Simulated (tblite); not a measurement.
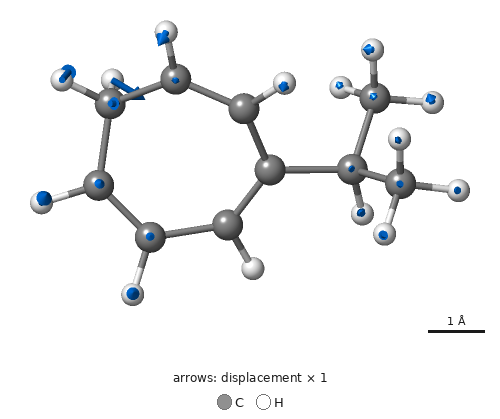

This is a relaxation of C$_{10}$H$_{14}$. The starting structure is drawn; blue arrows show the displacements, at their true length. The two geometries are superimposed by the best rigid fit.

A ball-and-stick model, seen at a tilt.

These are results of GFN2-xTB geometry optimisation, gas phase (tblite 0.8.0), not measurements. 

> Which element moves most?

Hydrogen: up to 0.73 Å, against 0.28 Å for carbon.

> Describe the change and its energy.

An H atom moves most after the best rigid fit: 0.73 Å. By element the largest moves are H 0.73 Å, C 0.28 Å. Near-neighbour distances that change, for instance: C–C 1.469 → 1.444 Å, C–C 1.536 → 1.513 Å, C–C 1.333 → 1.353 Å, C–H 1.107 → 1.088 Å. Among the angles between lasting bonds that change: C–C–C 115.4° → 103.8°, C–C–C 128.0° → 121.4°, C–C–C 127.1° → 120.8°. Among other motions, torsion angles change about C–C by about 30°, C–C by about 30°. Over 104 geometry steps the energy falls by 0.269 eV.
